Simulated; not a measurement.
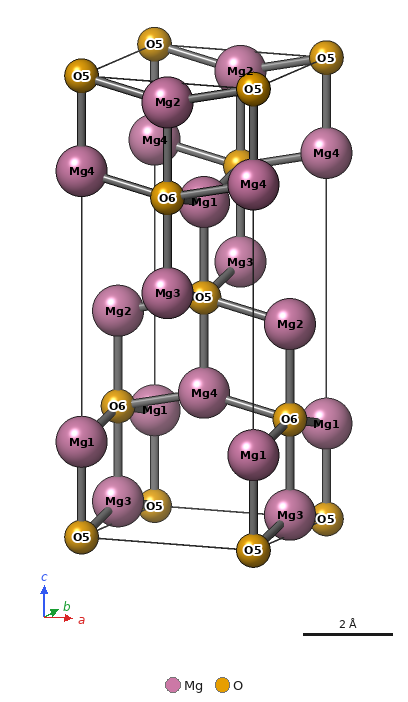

The structure as given in the input (ball-and-stick view of the cell 2 times as large as that of the calculation, set on its symmetry axes, seen slightly off an axis; atoms are numbered from 1 in the order of the input).

**Single-point calculation, with input and output: Mg₂O**

- system: Mg₂O (I4₁/amd, 6 atoms in the cell)
- method: DFT PBE, scalar-relativistic, plane waves, PAW, spin-polarised

The structure was made by swapping elements on the sites of another compound; it need not be a known phase. It belongs to a series of runs on one base structure; here: anti-anatase type (I4_1/amd, No. 141). Figures and captions count atoms from 1; the log counts them from 0 in places.

Input file:
```yaml
crystal:
  lattice:
    - [-2.1045572273, 2.1045572273, 5.2900283913]
    - [2.1045572273, -2.1045572273, 5.2900283913]
    - [2.1045572273, 2.1045572273, -5.2900283913]
  atoms:
    - { symbol: Mg, position: [0.2066, 0.2066, 0.0] }
    - { symbol: Mg, position: [0.9566, 0.4566, 0.5] }
    - { symbol: Mg, position: [0.5434, 0.0434, 0.5] }
    - { symbol: Mg, position: [0.7934, 0.7934, 0.0] }
    - { symbol: O, position: [0.0, 0.0, 0.0], spin: 1.0 }
    - { symbol: O, position: [0.75, 0.25, 0.5], spin: 1.0 }
basis:
  ecutwfc: 420
kpoints:
  mp_grid: { grid: [6, 6, 6] }
hamiltonian:
  xc: pbe
scf:
  occupations: { method: gaussian, width: 0.1 }
  lower_state_search: "off"
output:
  forces: true
  stress: true
  eigenvalues: true
  populations: true
magnetization:
  spin_polarized: true
```

Launched with:
```bash
dft run input.yaml --threads 1 --pin off --max-ram 2560MiB --backend cpu --events-out ev --progress --plain --runs-dir out
```

What the program printed:
```
basis.fft_grid_basis auto: the FFT boxes are laid along the combinations [[1, 0, 1], [0, 1, 1], [0, 0, 1]] of the cell's own vectors, 4.209, 4.209 and 6.070 Å long. The dense box has 30×30×45 points. Along the cell's own vectors, as sized, it would have 45×45×45, 2.25 times as many. Of the 16 symmetry operations that the crystal satisfies within crystal.symmetry.tolerance (time reversal apart; of a slab, those that keep its plane) the dense box along the cell's own vectors carries 16, and the one as laid loses 12 of those. basis.fft_grid_basis: typed keeps the cell's own vectors: state it where this run's energies or levels are differenced outside the engine with another run's, or held beside a run that keeps those vectors.
Engine: dft, x86_64-unknown-linux-gnu
Pseudopotentials: kind: paw
Pseudopotential: Mg, paw, valence charge 10, recommended cutoff 420 eV (normal), Mg.paw
Pseudopotential: O, paw, valence charge 6, recommended cutoff 420 eV (normal), O.paw
Functional definition: PBE
  parameter kappa = 0.804
  parameter beta = 0.06672455060314922
  exchange = pbe_x(kappa = kappa, mu = beta*pi^2/3)
  correlation = pbe_c(beta = beta)
Crystal: 6 atoms, lattice volume = 93.722 Å³
Basis set: ecut = 420 eV, 1805 PW (Γ), FFT grids on a1+a3, a2+a3, a3, exchange–correlation on 60×60×90 points (8 copies of the dense FFT grid, shifted against one another)
Bands: 33, of which v1, the nominal top of the filled ones, is band 26 counted from 1 (25 counted from 0)
Symmetry: 16 space group operations
Space group: I41/amd (ITA 141), of the structure as read, at distance tolerance 4.5e-5 Å
Magnetic group: BNS 141.551 (UNI 1211), of the structure as read, at distance tolerance 4.5e-5 Å
k-points: 30 of 216
Non-local potential: Mg, projectors of the file, l = 0: 3, l = 1: 2, l = 2: 1
Non-local potential: O, projectors of the file, l = 0: 2, l = 1: 2, l = 2: 1
PAW form: soft (Blöchl's): semilocal exchange-correlation on the pseudo side does not see the compensation charge
PAW one-centre angular grid: Mg, 110 points (default); XC on 64 Gauss nodes
PAW one-centre angular grid: O, 110 points (default); XC on 64 Gauss nodes
Initial density: superposition of atomic densities (chi_scale 0.1, normalization cell, long waves kept (reshape's long-wave potential 0.03 eV rms))
Starting moments: Σ|m| = 2 μB on 2 of 6 sites
Initial wavefunctions: pseudopotential atomic-orbital guess
Functional: x = pbe(κ = 0.804, μ = 0.2195149727645171), c = pbe(β = 0.06672455060314922)
SCF iter   1: F=—  HF=-8833.292089 eV  |F-HF|=—  |Δ(HF+E_count)|=         —  Δρ=6.98e-2 (↑6.98e-2 ↓2.59e-2)  dr2=4.37e0  dr2_m=1.11e0  M=0.086 μB ∫|m|=0.558 μB  β_m=0.30  ethr=3.10e-3  ⟨swp⟩=6.7  Hψ=9156  notcnv=0
preconditioner: auto → Kerker (q_TF=auto, 2.473 Å⁻¹)  [metal: Δε(μ)=0.039 eV  Ē_g=7.976 eV  σ=0.100 eV  W_gap=0.22  n_scr=32 (ndim 8)  ℏωp=15.3 eV  f_vac=0.000  D(μ)=1.00/eV (n_scr^D=2)]
spin=Collinear: Kerker preconditioning applied to the charge; magnetization (m = ρ↑ − ρ↓) channel mixes plain (no charge-response kernel on spin).
SCF iter   2: F=—  HF=-8832.820988 eV  |F-HF|=—  |Δ(HF+E_count)|=   4.71e-1  Δρ=4.02e-2 (↑4.02e-2 ↓2.39e-2)  dr2=9.91e-1  dr2_m=6.53e-1  M=0.064 μB ∫|m|=0.411 μB  β_m=0.30  ethr=3.10e-3  ⟨swp⟩=2.0  Hψ=3241  notcnv=0  defer=104
preconditioner: auto → Resta (q_TF=auto, 2.473 Å⁻¹)  ε∞=4.4  [insulator: Δε(μ)=0.098 eV  Ē_g=8.336 eV  σ=0.100 eV  W_gap=0.51  n_scr=32 (ndim 8)  ℏωp=15.3 eV  f_vac=0.000  D(μ)=0.83/eV (n_scr^D=2)  ε∞_Penn≈4.4]
spin=Collinear: Resta preconditioning applied to the charge; magnetization (m = ρ↑ − ρ↓) channel mixes plain (no charge-response kernel on spin).
SCF iter   3: F=—  HF=-8832.898706 eV  |F-HF|=—  |Δ(HF+E_count)|=   7.77e-2  Δρ=2.36e-2 (↑2.19e-2 ↓2.36e-2)  dr2=2.49e-1  dr2_m=3.82e-1  M=0.051 μB ∫|m|=0.312 μB  β_m=0.30  ethr=1.91e-3  ⟨swp⟩=2.0  Hψ=2631  notcnv=0  defer=102
SCF iter   4: F=—  HF=-8833.013601 eV  |F-HF|=—  |Δ(HF+E_count)|=   1.15e-1  Δρ=1.69e-2 (↑1.57e-2 ↓1.69e-2)  dr2=2.01e-2  dr2_m=2.23e-1  M=0.039 μB ∫|m|=0.242 μB  β_m=0.30  ethr=4.79e-4  ⟨swp⟩=2.1  Hψ=3691  notcnv=0  defer=105
SCF iter   5: F=—  HF=-8833.052181 eV  |F-HF|=—  |Δ(HF+E_count)|=   3.86e-2  Δρ=1.24e-2 (↑1.24e-2 ↓1.23e-2)  dr2=7.98e-3  dr2_m=1.29e-1  M=0.030 μB ∫|m|=0.194 μB  β_m=0.30  ethr=3.86e-5  ⟨swp⟩=2.0  Hψ=2992  notcnv=0  defer=105
SCF iter   6: F=—  HF=-8833.075560 eV  |F-HF|=—  |Δ(HF+E_count)|=   2.34e-2  Δρ=9.47e-3 (↑9.47e-3 ↓9.30e-3)  dr2=3.85e-4  dr2_m=7.56e-2  M=0.023 μB ∫|m|=0.154 μB  β_m=0.30  ethr=1.53e-5  ⟨swp⟩=2.0  Hψ=3489  notcnv=0  defer=105
SCF iter   7: F=—  HF=-8833.089694 eV  |F-HF|=—  |Δ(HF+E_count)|=   1.41e-2  Δρ=7.28e-3 (↑7.09e-3 ↓7.28e-3)  dr2=9.10e-5  dr2_m=4.43e-2  M=0.018 μB ∫|m|=0.124 μB  β_m=0.30  ethr=7.40e-7  ⟨swp⟩=2.0  Hψ=3438  notcnv=0  defer=105
Mixer restart at iter 7: flushing history
spin-set hold released at iteration 7 (site moments contracting): the magnetisation degrees of freedom join the quasi-Newton model from the next iteration; the mixer history was flushed
SCF iter   8: F=—  HF=-8833.097791 eV  |F-HF|=—  |Δ(HF+E_count)|=   8.10e-3  Δρ=5.57e-3 (↑5.48e-3 ↓5.57e-3)  dr2=3.74e-5  dr2_m=2.62e-2  M=0.014 μB ∫|m|=0.099 μB  β_m=0.65  ethr=1.75e-7  ⟨swp⟩=2.4  Hψ=3482  notcnv=0  defer=105
SCF iter   9: F=—  HF=-8833.109544 eV  |F-HF|=—  |Δ(HF+E_count)|=   1.18e-2  Δρ=3.04e-4 (↑2.23e-4 ↓3.04e-4)  dr2=9.43e-6  dr2_m=5.80e-5  M=0.001 μB ∫|m|=0.011 μB  β_m=0.76  ethr=7.19e-8  ⟨swp⟩=3.0  Hψ=4041  notcnv=0  defer=105
SCF iter  10: F=—  HF=-8833.109655 eV  |F-HF|=—  |Δ(HF+E_count)|=   1.11e-4  Δρ=1.36e-4 (↑1.36e-4 ↓6.11e-5)  dr2=1.04e-5  dr2_m=6.55e-6  M=0.001 μB ∫|m|=0.004 μB  β_m=0.82  ethr=1.81e-8  ⟨swp⟩=2.8  Hψ=3430  notcnv=0  defer=105
SCF iter  11: F=—  HF=-8833.109669 eV  |F-HF|=—  |Δ(HF+E_count)|=   1.38e-5  Δρ=7.60e-5 (↑3.68e-5 ↓7.60e-5)  dr2=8.23e-6  dr2_m=6.27e-7  M=0.001 μB ∫|m|=0.002 μB  β_m=0.69  ethr=1.81e-8  ⟨swp⟩=2.0  Hψ=2466  notcnv=0  defer=105
iter 12 did not close the SCF: its close was put off for a magnetic moment that had not settled (scf_convergence_deferred on its scf_iter line)
SCF iter  12: F=-8833.109669 eV  HF=-8833.109669 eV  |F-HF|=1.48e-7  |Δ(HF+E_count)|=   3.29e-7  Δρ=8.08e-6 (↑6.33e-6 ↓8.08e-6)  dr2=3.58e-8  dr2_m=3.46e-8  M=0.001 μB ∫|m|=0.001 μB  β_m=0.85  ethr=1.92e-10  ⟨swp⟩=8.9  Hψ=9576  notcnv=0
iter 13 did not close the SCF: its close was put off for a magnetic moment that had not settled (scf_convergence_deferred on its scf_iter line)
SCF iter  13: F=-8833.109669 eV  HF=-8833.109669 eV  |F-HF|=1.07e-8  |Δ(HF+E_count)|=   3.06e-7  Δρ=1.60e-6 (↑1.60e-6 ↓1.55e-6)  dr2=8.91e-11  dr2_m=2.07e-9  M=0.000 μB ∫|m|=0.000 μB  β_m=0.92  ethr=6.88e-11  ⟨swp⟩=2.9  Hψ=6672  notcnv=0
iter 14 did not close the SCF: its close was put off for a magnetic moment that had not settled (scf_convergence_deferred on its scf_iter line)
SCF iter  14: F=-8833.109669 eV  HF=-8833.109669 eV  |F-HF|=6.15e-10  |Δ(HF+E_count)|=   2.10e-8  Δρ=3.92e-7 (↑3.35e-7 ↓3.92e-7)  dr2=2.40e-11  dr2_m=1.04e-10  M=0.000 μB ∫|m|=0.000 μB  β_m=0.96  ethr=1.00e-12  ⟨swp⟩=1.1  Hψ=6167  notcnv=0
SCF iter  15: F=-8833.109669 eV  HF=-8833.109669 eV  |F-HF|=4.91e-11  |Δ(HF+E_count)|=   1.06e-9  Δρ=1.07e-7 (↑8.99e-8 ↓1.07e-7)  dr2=1.66e-12  dr2_m=7.51e-12  M=0.000 μB ∫|m|=0.000 μB  ethr=1.00e-12  ⟨swp⟩=1.0  Hψ=5294  notcnv=0
WARN: the starting moments were not kept: the SCF closed with an absolute magnetisation of 1.0e-5 μB, where they sum to 2 μB in size (2 sites). That is at most 0.1 of that sum. Measured as dr2_m measures the in/out step, that magnetisation stands 4.6e-12 eV from none, at or under the dr2_threshold of 1.0e-7 eV: it is no larger than a step whose dr2_m would equal this threshold. The system may hold no moment; this SCF shows only that its start led to no more than that. To try another start: raise the starting moments (crystal.atoms[].spin, magnetization.per_species, magnetization.initial_magnetization, or on a non-collinear deck that types none of these the spinor_matrix: blocks that start its atoms; where the total moment is fixed, keep their sum and leave initial_magnetization as it is; typed ones take the place of any that the run laid by itself, positive ones on a crystal's lanthanoids without a Hubbard term where scf.initial_density.shell_occupations: [] is typed) or, if the notice of its spin-set hold's release reads "site moments contracting" or "site moments show no strong build", lengthen the hold (scf.mixing.spin_hold: { on: { confirm: 4 } }). Each may lead to a state that holds a moment. A second SCF, from the converged charge density, with the starting moments and any scf.initial_density.shell_occupations laid on it anew, would have followed, and was not run: the deck does not ask for one (magnetization.retry_lost_moments is false, the default). To let it run, set magnetization.retry_lost_moments: true and run the deck again, where that key's refused combinations let it; where memory then withholds it, that run's warning says so.
SCF 1 converged in 15 iterations: F = -8833.109669 eV  dr2 = 1.66e-12
  greatest PAW one-centre occupation: 1.000 electrons in one spin orbital (limit 2), on the Mg atom at site 3 (counted from 0), in its partial waves of l = 0
```

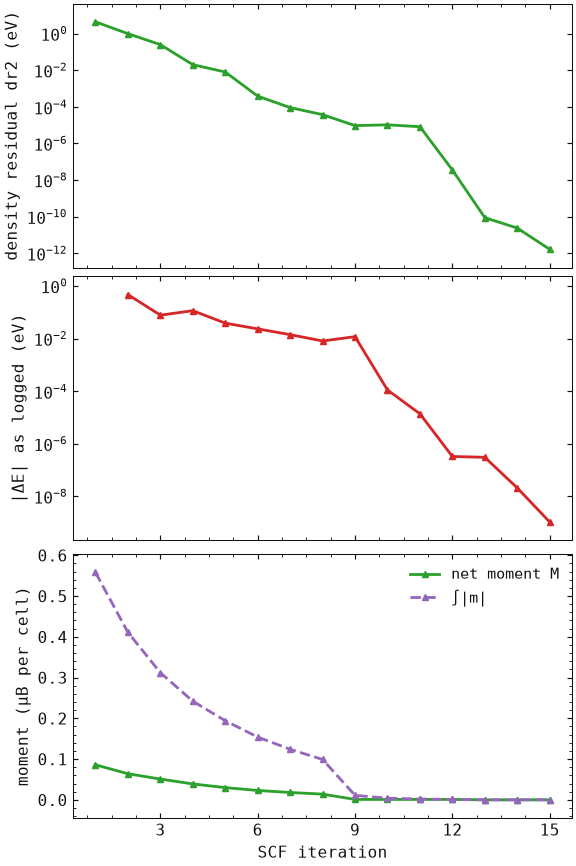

Convergence of the self-consistent field: density residual dr2, size of the energy change and magnetic moment against the SCF iteration. The residual falls almost steadily, with no more than small rises. The net moment stays at 0.0 μB per cell, and ∫|m| falls to zero.

```
SCF converged after 15 iterations
Magnetization: 0.0000 μB (26.0000 up, 26.0000 down)
Absolute magnetization: 0.0000 μB (∫|ρ↑−ρ↓|, with the PAW one-centre terms)
Spin contamination: 0.0000 ħ² per cell (⟨S²⟩ above its minimum at these occupations)
Per-site moments (μB) at R_I (Å): [(1.9306350290299595e-7, 0.8885524145210132), (1.9306350319645723e-7, 0.8885524145210132), (1.9306350253138983e-7, 0.8885524145210132), (1.9306350231849533e-7, 0.8885524145210132), (-4.000178136750242e-7, 0.8885524145210132), (-4.0001781358796735e-7, 0.8885524145210132)]
Free energy (F): -8833.109669 eV
Harris-Foulkes:  -8833.109669 eV  (|F-HF|=4.91e-11)
Internal energy: -8833.103724 eV  (E = F + TS)
E sigma→0 (E₀):  -8833.106696 eV
Entropy (-TS):   -0.005945 eV (-0.991 meV/atom)
Fermi energy:    7.716614 eV
--- Per-component energies (eV) ---
  E_band       = -1425.417657
  E_kinetic    = 655.721553
  E_local      = -7301.254589  (includes V_loc(G=0)·N_el)
  E_nonlocal   = 476.633167
  E_hartree    = 2633.442441
  E_xc         = -265.033936
  E_vxc        = -339.966033  (∫ρ·V_xc dr)
  E_paw        = -1485.478905  (= ΣΔE_a)
  E_vpaw       = -183.441338  (= ΣTr[D̂ρ^β])
  E_aug_tail   = 0.004790  (compensation charges beyond the density's cutoff)
  E_ewald      = -3547.138244
  E_smearing   = -0.005945  (= −TS)
  E_closure    = 0.000000  (closes the sum)
  Σ components = -8833.109669   (vs F -8833.109669, Δ=0.00e0)
--- Forces (eV/Å), atoms counted from 1 ---
  atom   1  Mg    -0.00000000    -0.00000000     1.07146391
  atom   2  Mg     0.00000000    -0.00000000     1.07146391
  atom   3  Mg     0.00000000    -0.00000000    -1.07146391
  atom   4  Mg    -0.00000000    -0.00000000    -1.07146391
  atom   5  O      0.00000000     0.00000000     0.00000000
  atom   6  O      0.00000000     0.00000000     0.00000000
  max |Σ_I F_I| component: 4.44e-16 eV/Å
--- Stress (GPa, compression-positive) ---
        0.022368       0.000000       0.000000
        0.000000       0.022368      -0.000000
        0.000000      -0.000000      -4.440997
  P = ⅓ Tr σ = -1.4654 GPa (-14.654 kbar)
--- Band table (eV; the first three rows and the last of 60) ---
  k-point 0 ↑: bands = ["-69.1942", "-69.1906", "-69.1846", "-69.1826", "-35.9738", "-35.9679", "-35.9679", "-35.9632", "-35.9464", "-35.9464", "-35.9447", "-35.9321", "-35.9321", "-35.9321", "-35.9117", "-35.9117", "-12.6612", "-12.2803", "0.2740", "1.5892", "1.5892", "1.7961", "1.7961", "2.2264", "3.0548", "7.7181", "8.8200", "11.7163", "11.7163", "11.9484", "11.9484", "12.2353", "13.2934"]
  k-point 1 ↑: bands = ["-69.1932", "-69.1904", "-69.1849", "-69.1835", "-35.9769", "-35.9749", "-35.9668", "-35.9633", "-35.9454", "-35.9409", "-35.9400", "-35.9343", "-35.9327", "-35.9288", "-35.9172", "-35.9105", "-12.6053", "-12.2774", "0.3629", "1.2167", "1.3017", "1.4748", "1.7030", "2.2768", "4.2143", "8.1365", "8.6924", "10.1204", "10.3571", "10.7670", "11.8678", "13.5773", "13.7570"]
  k-point 2 ↑: bands = ["-69.1908", "-69.1896", "-69.1859", "-69.1857", "-35.9865", "-35.9752", "-35.9730", "-35.9607", "-35.9479", "-35.9443", "-35.9327", "-35.9291", "-35.9276", "-35.9253", "-35.9238", "-35.9094", "-12.4763", "-12.2893", "0.4693", "0.8322", "0.9027", "1.2846", "1.7056", "2.2125", "5.8334", "7.1565", "8.7866", "8.9908", "10.1277", "10.7985", "11.7995", "11.9090", "13.2149"]
  k-point 29 ↓: bands = ["-69.1926", "-69.1926", "-69.1834", "-69.1834", "-35.9705", "-35.9705", "-35.9681", "-35.9681", "-35.9388", "-35.9388", "-35.9386", "-35.9386", "-35.9362", "-35.9362", "-35.9126", "-35.9126", "-12.4740", "-12.4740", "0.8829", "0.8829", "1.2997", "1.2997", "2.1388", "2.1388", "5.1489", "5.1489", "11.3795", "11.3795", "11.5958", "11.5958", "12.2182", "12.2182", "13.4166"]
--- Löwdin populations: 6 sites ---
  site symbol       q [e]    m [muB]
     0     Mg      8.9337     0.0000
     1     Mg      8.9337     0.0000
     2     Mg      8.9337     0.0000
     3     Mg      8.9337     0.0000
     4      O      7.4088    -0.0000
     5      O      7.4088    -0.0000
  spilling = 0.027841 (of n_electrons = 52.000000)
```

File populations.tsv:
```
# site	symbol	l	j	q_up	q_dn
# orbitals = lowdin
# n_electrons = 52.000000
# spilling = 0.027841
0	Mg	0_2S	-	0.998979	0.998979
0	Mg	0_3S	-	0.467895	0.467895
0	Mg	1_2P	-	2.999959	2.999959
1	Mg	0_2S	-	0.998979	0.998979
1	Mg	0_3S	-	0.467895	0.467895
1	Mg	1_2P	-	2.999959	2.999959
2	Mg	0_2S	-	0.998979	0.998979
2	Mg	0_3S	-	0.467895	0.467895
2	Mg	1_2P	-	2.999959	2.999959
3	Mg	0_2S	-	0.998979	0.998979
3	Mg	0_3S	-	0.467895	0.467895
3	Mg	1_2P	-	2.999959	2.999959
4	O	0_2S	-	0.967595	0.967595
4	O	1_2P	-	2.736811	2.736812
5	O	0_2S	-	0.967595	0.967595
5	O	1_2P	-	2.736811	2.736812
```

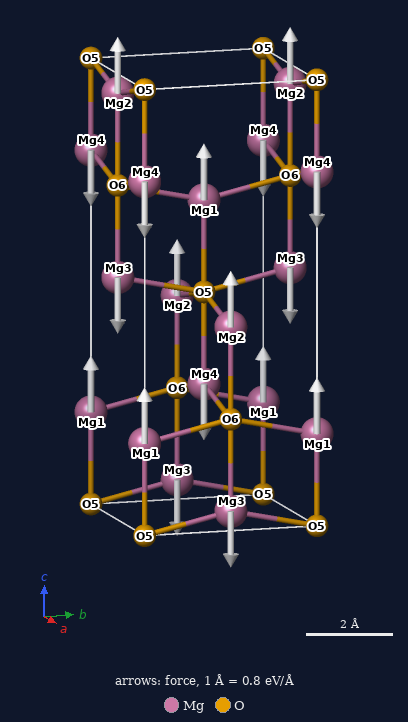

Forces on the atoms as white arrows (ball-and-stick view of the cell 2 times as large as that of the calculation, set on its symmetry axes, seen slightly off an axis; atoms are numbered from 1 in the order of the input). The largest act on all 4 Mg atoms (1.07 eV/Å). The geometry is not a stationary point of this energy.

Summary:

| quantity | value |
| --- | --- |
| outcome | converged |
| space group (tolerance 0.01 Å) | I4₁/amd (141) |
| electrons treated | 52 |
| free energy | −8833.1097 eV |
| Fermi energy | 7.717 eV |
| gap on the k-point mesh | none (metallic) |
| net moment of the cell | 0.00 μB |
| integrated absolute moment | 0.00 μB |
| pressure | −1.47 GPa |
| largest force (length of the vector) | 1.071 eV/Å |
| hardware | 1 thread of Intel Xeon @ 2.90GHz (Ice Lake), 192 GiB of memory available, shared host |
| wall time | 17 s |
| peak memory | 0.47 GiB |

Warnings of the run: some starting moments were not kept.
